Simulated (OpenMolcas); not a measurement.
**MoF4 (SMILES [F][Mo]([F])([F])[F]), step by step**

Wanted: a series of 11 runs (ROHF/ANO-R0, CASSCF(2,5)/ANO-R1, CASPT2[IPEA 0](2,5)/ANO-R1, PC-NEVPT2(2,5)/ANO-R1, MC-PDFT[tPBE](2,5)/ANO-R1, SC-NEVPT2(2,5)/ANO-R1) of F4Mo. 

Program for the calculation: OpenMolcas 26.06.

1 further run of the same task is left out (it didn't finish).

**1. The molecule**

The species is MoF4 (5 atoms), meant as a triplet with charge 0. SMILES: `[F][Mo]([F])([F])[F]`. Geometry: a GFN2-xTB relaxation, a rough one for these elements and not checked as a minimum.

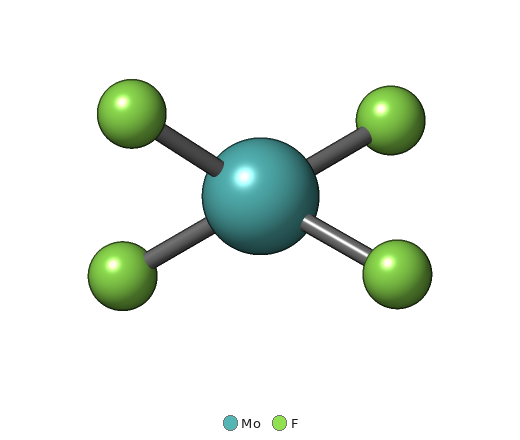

Viewed from a chosen angle; molybdenum teal, fluorine green.

**2. A single-point energy at ROHF/ANO-R0 (sfX2C) (run 1)**

step1.inp reads:

```
&GATEWAY
Coord
5
angstrom
Mo      -0.000220      -0.000860       0.000030
F        0.480980      -0.011910       1.769910
F        1.825590       0.009750      -0.161390
F       -1.157170       1.178450      -0.794970
F       -1.149190      -1.175430      -0.813590
Basis=ANO-R0
Group=NoSym
&SEWARD
&SCF
UHF
Spin=3
PrOrbitals=1
&RASSCF
FileOrb=$Project.UnaOrb
Spin=3
Nactel=2 0 0
Inactive=38
Ras2=2
OutOrbitals=Canonical
OrbListing=Nothing
```

On the command line:

```
export MOLCAS_MEM=1860
pymolcas step1.inp > step1.log
```

The program printed, shortened:

```text
--- Start Module: gateway ---
[...]
--- Stop Module: gateway /rc=_RC_ALL_IS_WELL_ ---
[...]
      Basis functions           44
[...]
--- Start Module: scf ---
[...]
       Convergence after  25 Iterations
[...]
::    Total SCF energy                              -4443.8358595339
[...]
      Total spin, S                                     1.1222661600
[...]
--- Stop Module: scf /rc=_RC_ALL_IS_WELL_ ---
[...]
--- Start Module: rasscf ---
[...]
      Number of active orbitals                  2
[...]
      Spin quantum number                      1.0
[...]
      Active orbitals                            2
[...]
      Number of CSFs                             1
[...]
      Number of root(s) required                 1
[...]
      Convergence after 13 iterations
[...]
      printout of CI-coefficients larger than  0.05 for root  1
      energy=   -4443.827505
      conf/sym  11     Coeff  Weight
             1  uu   1.00000 1.00000
      Natural orbitals and occupation numbers for root  1
      sym 1:   1.000000   1.000000
      ************************************************************************************************************************
      *                                                    Final results                                                     *
[...]
::    RASSCF root number  1 Total energy:  -4443.82750455
[...]
      Total electronic charge=   78.000000
      Total            charge=   -0.000000
[...]
      Dipole Moment (debye):
      Origin of the operator (angstrom)=   -0.0001   -0.0004    0.0000
                   X= -1.1881E-03               Y= -5.7311E-03               Z= -1.2478E-03           Total=  5.9845E-03
      Quadrupole Moment (debye*angstrom):
[...]
--- Stop Module: rasscf /rc=_RC_ALL_IS_WELL_ ---
[...]
```

Run time: 6.9 s. Hardware: 1 thread of Arm Neoverse V2, shared host; peak memory 0.41 GiB.

**3. The excited states at CASSCF(2,5)/ANO-R1 (sfX2C, RICD fitting, 10 states averaged) (run 2)**

step2.inp reads:

```
* F4Mo CASSCF

&GATEWAY
 Coord
 5
 angstrom
 Mo      -0.000220      -0.000860       0.000030
 F        0.480980      -0.011910       1.769910
 F        1.825590       0.009750      -0.161390
 F       -1.157170       1.178450      -0.794970
 F       -1.149190      -1.175430      -0.813590
 Basis=ANO-R0
 Group=NoSym

&SEWARD

&RASSCF
 FileOrb=$CurrDir/step1.RasOrb
 Spin=3
 Nactel=2 0 0
 Inactive=38
 Ras2=5
 CIRoot=10 10 1
 OrbListing=Nothing
>>> COPY $Project.RunFile RUNFIL1
>>> COPY $Project.RasOrb INPORB

&GATEWAY
 Coord
 5
 angstrom
 Mo      -0.000220      -0.000860       0.000030
 F        0.480980      -0.011910       1.769910
 F        1.825590       0.009750      -0.161390
 F       -1.157170       1.178450      -0.794970
 F       -1.149190      -1.175430      -0.813590
 Basis=ANO-R1
 Group=NoSym
 RICD

&SEWARD
>>> COPY $Project.RunFile RUNFIL2

&EXPBAS

&RASSCF
 FileOrb=$Project.ExpOrb
 Spin=3
 Nactel=2 0 0
 Inactive=38
 Ras2=5
 CIRoot=10 10 1
 OrbListing=Nothing
```

On the command line:

```
export MOLCAS_MEM=1860
pymolcas step2.inp > step2.log
```

The program printed:

```text
--- Start Module: gateway ---

                                              &GATEWAY

                       available to each process: 1.9 GB of memory, 1 thread

++    Symmetry information:
      ---------------------

                    Character Table for C1

                             E
                    a        1  x, y, xy, Rz, z, xz, Ry, yz, Rx, I
--

++    Basis set information:
      ----------------------

      Basis set label: MO.ANO-R...5S3P2D.

      Electronic valence basis set:
      ------------------
      Associated Effective Charge  42.000000 au
      Associated Actual Charge     42.000000 au
      Nuclear Model: Finite nucleus - Gaussian distribution
        Gaussian exponent, Xi/bohr**(-2):  2.14585E+08

      Shell  nPrim  nBasis  Cartesian Spherical Contaminant
         s      23       5        X
         p      16       3        X
         d      12       2                 X

      Basis set label: F.ANO-R...2S1P.

      Electronic valence basis set:
      ------------------
      Associated Effective Charge   9.000000 au
      Associated Actual Charge      9.000000 au
      Nuclear Model: Finite nucleus - Gaussian distribution
        Gaussian exponent, Xi/bohr**(-2):  5.35469E+08

      Shell  nPrim  nBasis  Cartesian Spherical Contaminant
         s      13       2        X
         p       8       1        X
--

++    Molecular structure info:
      -------------------------

                    ************************************************
                    **** Cartesian Coordinates / bohr, angstrom ****
                    ************************************************

     Center  Label                x              y              z                     x              y              z
        1      MO1             -0.000416      -0.001625       0.000057             -0.000220      -0.000860       0.000030
        2      F2               0.908920      -0.022507       3.344645              0.480980      -0.011910       1.769910
        3      F3               3.449865       0.018425      -0.304983              1.825590       0.009750      -0.161390
        4      F4              -2.186734       2.226948      -1.502276             -1.157170       1.178450      -0.794970
        5      F5              -2.171654      -2.221241      -1.537462             -1.149190      -1.175430      -0.813590

                    ***************************************
                    *    InterNuclear Distances / bohr    *
                    ***************************************

               1 MO1           2 F2            3 F3            4 F4            5 F5
    1 MO1      0.000000
    2 F2       3.466064        0.000000
    3 F3       3.463797        4.447231        0.000000
    4 F4       3.464611        6.175416        6.171089        0.000000
    5 F5       3.464814        6.177325        6.175483        4.448353        0.000000

                    *******************************************
                    *    InterNuclear Distances / angstrom    *
                    *******************************************

               1 MO1           2 F2            3 F3            4 F4            5 F5
    1 MO1      0.000000
    2 F2       1.834162        0.000000
    3 F3       1.832962        2.353373        0.000000
    4 F4       1.833393        3.267889        3.265600        0.000000
    5 F5       1.833501        3.268900        3.267925        2.353967        0.000000
--

            Nuclear Potential Energy            525.27981611 au

--- Stop Module: gateway /rc=_RC_ALL_IS_WELL_ ---

--- Start Module: seward ---

                                              &SEWARD

                       available to each process: 1.9 GB of memory, 1 thread

               SEWARD will generate:
                  Multipole Moment integrals up to order  2
                  Kinetic Energy integrals
                  Nuclear Attraction integrals (finite nuclei - Gaussian type)
                  One-Electron Hamiltonian integrals
                  Velocity integrals
                  Relativistic X2C integrals
                  Orbital angular momentum around ( -0.0002  -0.0007   0.0000 )
                  Velocity quadrupole around ( -0.0002  -0.0007   0.0000 )
                  Atomic mean-field integrals
                  Two-Electron Repulsion integrals

                   Integrals are discarded if absolute value <: 1.00E-14
                   Integral cutoff threshold is set to       <: 1.00E-16

            Nuclear Potential Energy            525.27981611 au

      Basis set specifications :
      Symmetry species         a
      Basis functions           44

--- Stop Module: seward /rc=_RC_ALL_IS_WELL_ ---
--- Module seward spent 3 seconds ---

--- Start Module: rasscf ---

                                              &RASSCF

                       available to each process: 1.9 GB of memory, 1 thread

      Header of the ONEINT file:
      --------------------------

      OrdInt status: non-squared

      Cartesian coordinates in angstrom:
      -----------------------------------------------------
      No.  Label        X            Y            Z
      -----------------------------------------------------
       1   MO1       -0.00022000  -0.00086000   0.00003000
       2   F2         0.48098000  -0.01191000   1.76991000
       3   F3         1.82559000   0.00975000  -0.16139000
       4   F4        -1.15717000   1.17845000  -0.79497000
       5   F5        -1.14919000  -1.17543000  -0.81359000
      -----------------------------------------------------
      Nuclear repulsion energy =  525.27981611

[... 77 lines left out ...]
      Convergence after 13 iterations
[... 12 lines left out ...]
      conf/sym  11111     Coeff  Weight
[... 17 lines left out ...]
      printout of CI-coefficients larger than  0.05 for root  3
[... 11 lines left out ...]
      energy=   -4443.697122
[... 9 lines left out ...]
      conf/sym  11111     Coeff  Weight
[... 15 lines left out ...]
      printout of CI-coefficients larger than  0.05 for root  7
[... 9 lines left out ...]
      energy=   -4443.626225
[... 9 lines left out ...]
      conf/sym  11111     Coeff  Weight
[... 15 lines left out ...]
      Natural orbitals and occupation numbers for root  1
[... 11 lines left out ...]
      Natural orbitals and occupation numbers for root  5
[... 11 lines left out ...]
      Natural orbitals and occupation numbers for root  9
[... 13 lines left out ...]
      RASSCF energy for state 10                  -4443.52121849
[... 14 lines left out ...]
::    RASSCF root number  3 Total energy:  -4443.77883783
[... 3 lines left out ...]
::    RASSCF root number  7 Total energy:  -4443.66048051
[... 3 lines left out ...]
      Von Neumann Entropy (Root   1) =  1.00000
[... 231 lines left out ...]
      Von Neumann Entropy (Root   3) =  1.00000
[... 231 lines left out ...]
      Von Neumann Entropy (Root   5) =  1.31179
[... 237 lines left out ...]
      Von Neumann Entropy (Root   7) =  1.86629
[... 236 lines left out ...]
      Von Neumann Entropy (Root   9) =  1.58995
[... 240 lines left out ...]
      Natural orbitals for root   1 are written to the RASORB.1 file
[... 3 lines left out ...]
      Natural orbitals for root   5 are written to the RASORB.5 file
[... 3 lines left out ...]
      Natural orbitals for root   9 are written to the RASORB.9 file
[... 3 lines left out ...]
      Spin density orbitals for root   3 are written to the SPDORB.3 file
[... 3 lines left out ...]
      Spin density orbitals for root   7 are written to the SPDORB.7 file
[... 178 lines left out ...]
      Nuclear repulsion energy =  525.27981611
[... 86 lines left out ...]
      Note: transformation to natural orbitals
[... 8 lines left out ...]
      printout of CI-coefficients larger than  0.05 for root  2
[... 7 lines left out ...]
      energy=   -4444.528704
[... 7 lines left out ...]
      conf/sym  11111     Coeff  Weight
[... 17 lines left out ...]
      printout of CI-coefficients larger than  0.05 for root  6
[... 10 lines left out ...]
      energy=   -4444.446538
[... 9 lines left out ...]
      conf/sym  11111     Coeff  Weight
[... 17 lines left out ...]
      printout of CI-coefficients larger than  0.05 for root 10
[... 9 lines left out ...]
      Natural orbitals and occupation numbers for root  2
[... 11 lines left out ...]
      Natural orbitals and occupation numbers for root  6
[... 11 lines left out ...]
      Natural orbitals and occupation numbers for root 10
[... 20 lines left out ...]
      Final state energy(ies):
[... 5 lines left out ...]
::    RASSCF root number  4 Total energy:  -4444.47127876
[... 3 lines left out ...]
::    RASSCF root number  8 Total energy:  -4444.39461885
[... 31 lines left out ...]
      Dipole Moment (debye):
[... 227 lines left out ...]
      Dipole Moment (debye):
[... 229 lines left out ...]
      Dipole Moment (debye):
[... 229 lines left out ...]
      Dipole Moment (debye):
[... 229 lines left out ...]
      Dipole Moment (debye):
[... 75 lines left out ...]
      NBO located      0.992 non-bonded electrons on atom F3
      NBO located      1.000 non-bonded electrons on atom F4
      NBO located      1.008 non-bonded electrons on atom F4
      NBO located      1.000 non-bonded electrons on atom F5
      NBO located      1.001 non-bonded electrons on atom F5
      The remaining   11.829 electrons are to be considered as diffuse
--

--

      Von Neumann Entropy (Root  10) =  1.06956

      Mulliken population analysis for root number: 10
      -----------------------------------------------

++    Molecular charges:
      ------------------

      Mulliken charges per centre
      ---------------------------

                MO1     F2      F3      F4      F5
      Total   40.1718  9.4573  9.4569  9.4570  9.4571

      N-E      1.8282 -0.4573 -0.4569 -0.4570 -0.4571

      Total electronic charge=   78.000000

      Total            charge=   -0.000000
--

      Expectation values of various properties for root number: 10
      -----------------------------------------------------------

++    Molecular properties:
      ---------------------

      Charge (e):
                      =   -0.0000
      Dipole Moment (debye):
      Origin of the operator (angstrom)=   -0.0001   -0.0004    0.0000
                   X= -1.8002E-03               Y= -7.7757E-03               Z= -2.6268E-03           Total=  8.4026E-03
      Quadrupole Moment (debye*angstrom):
      Origin of the operator (angstrom)=   -0.0001   -0.0004    0.0000
                  XX= -5.1997E+01              XY=  6.6627E-04              XZ= -6.2906E+00              YY= -4.2992E+01
                  YZ=  7.8284E-03              ZZ= -4.7382E+01
      In traceless form (debye*angstrom)
                  XX= -6.8103E+00              XY=  9.9940E-04              XZ= -9.4359E+00              YY=  6.6978E+00
                  YZ=  1.1743E-02              ZZ=  1.1253E-01
--

      Mulliken spin population analysis for root number: 10
      ---------------------------------------------------

++    Molecular charges:
      ------------------

      Mulliken spin population per centre
      ---------------------------

                MO1     F2      F3      F4      F5
      Total    1.6581  0.0853  0.0856  0.0855  0.0855

      Total electronic spin=    2.000000
--

      LoProp population analysis for root number: 10
      -----------------------------------------------

++    LoProp analysis:
      ----------------

++    Static properties:
      ------------------

      LoProp Charges per center

                   MO1      F2       F3       F4       F5
      Nuclear     42.0000   9.0000   9.0000   9.0000   9.0000
      Electronic -39.7523  -9.5622  -9.5617  -9.5618  -9.5620

      Total        2.2477  -0.5622  -0.5617  -0.5618  -0.5620
--

      Natural Bond Order analysis for root number: 10

++    Natural Bond Order analysis
      ---------------------------
      Based on LoProp computed density
      -------------------------------------------------------------------------------------
      Atom A       Atom B       Bond Order
      -------------------------------------------------------------------------------------
      NBO located      0.991 non-bonded electrons on atom MO1
      NBO located      0.994 non-bonded electrons on atom MO1
      NBO located      1.004 non-bonded electrons on atom MO1
      NBO located      0.999 non-bonded electrons on atom MO1
      NBO located      1.000 non-bonded electrons on atom MO1
      NBO located      1.000 non-bonded electrons on atom MO1
      NBO located      1.000 non-bonded electrons on atom MO1
      NBO located      1.000 non-bonded electrons on atom MO1
      NBO located      1.000 non-bonded electrons on atom MO1
      NBO located      1.000 non-bonded electrons on atom MO1
      NBO located      1.000 non-bonded electrons on atom MO1
      NBO located      1.000 non-bonded electrons on atom MO1
      NBO located      1.000 non-bonded electrons on atom MO1
      NBO located      1.000 non-bonded electrons on atom MO1
      NBO located      1.000 non-bonded electrons on atom MO1
      NBO located      1.000 non-bonded electrons on atom MO1
      NBO located      1.000 non-bonded electrons on atom MO1
      NBO located      1.000 non-bonded electrons on atom MO1
      NBO located      1.000 non-bonded electrons on atom F2
      NBO located      1.008 non-bonded electrons on atom F2
      NBO located      0.994 non-bonded electrons on atom F2
      NBO located      1.000 non-bonded electrons on atom F3
      NBO located      0.995 non-bonded electrons on atom F3
      NBO located      0.994 non-bonded electrons on atom F3
      NBO located      1.000 non-bonded electrons on atom F4
      NBO located      1.004 non-bonded electrons on atom F4
      NBO located      1.011 non-bonded electrons on atom F4
      NBO located      1.000 non-bonded electrons on atom F5
      NBO located      1.004 non-bonded electrons on atom F5
      NBO located      1.011 non-bonded electrons on atom F5
      The remaining    9.796 electrons are to be considered as diffuse
--

--

      Average orbitals are written to the RASORB file
      Natural orbitals for root   1 are written to the RASORB.1 file
      Natural orbitals for root   2 are written to the RASORB.2 file
      Natural orbitals for root   3 are written to the RASORB.3 file
      Natural orbitals for root   4 are written to the RASORB.4 file
      Natural orbitals for root   5 are written to the RASORB.5 file
      Natural orbitals for root   6 are written to the RASORB.6 file
      Natural orbitals for root   7 are written to the RASORB.7 file
      Natural orbitals for root   8 are written to the RASORB.8 file
      Natural orbitals for root   9 are written to the RASORB.9 file
      Natural orbitals for root  10 are written to the RASORB.10 file
      Spin density orbitals for root   1 are written to the SPDORB.1 file
      Spin density orbitals for root   2 are written to the SPDORB.2 file
      Spin density orbitals for root   3 are written to the SPDORB.3 file
      Spin density orbitals for root   4 are written to the SPDORB.4 file
      Spin density orbitals for root   5 are written to the SPDORB.5 file
      Spin density orbitals for root   6 are written to the SPDORB.6 file
      Spin density orbitals for root   7 are written to the SPDORB.7 file
      Spin density orbitals for root   8 are written to the SPDORB.8 file
      Spin density orbitals for root   9 are written to the SPDORB.9 file
      Spin density orbitals for root  10 are written to the SPDORB.10 file

--- Stop Module: rasscf /rc=_RC_ALL_IS_WELL_ ---
           step2.rasscf.molden.7 step2.rasscf.molden.8 step2.rasscf.molden.9 step2.rasscf.molden.10 step2.LoProp.molden step2.RasOrb step2.RasOrb.1 step2.RasOrb.2 step2.RasOrb.3
           step2.RasOrb.4 step2.RasOrb.5 step2.RasOrb.6 step2.RasOrb.7 step2.RasOrb.8 step2.RasOrb.9 step2.RasOrb.10 step2.rasscf.h5 step2.SpdOrb.1 step2.SpdOrb.2 step2.SpdOrb.3
           step2.SpdOrb.4 step2.SpdOrb.5 step2.SpdOrb.6 step2.SpdOrb.7 step2.SpdOrb.8 step2.SpdOrb.9 step2.SpdOrb.10 xmldump
--- Module rasscf spent 10 seconds ---

.##################.
.# Happy landing! #.
.##################.

    Timing: Wall=26.65 User=24.27 System=2.13
```

It took 27 s on 1 thread of Arm Neoverse V2, shared host; peak memory 0.41 GiB.

The roots found:

```tsv
excited state	energy (eV)
1	0.310
2	0.698
3	2.261
4	2.265
5	2.931
6	2.934
7	4.347
8	4.351
9	5.932
```

Runs 3 to 10 aren't shown in full; the table further down has their settings and results.

(Part 1 of 2 ends here.)
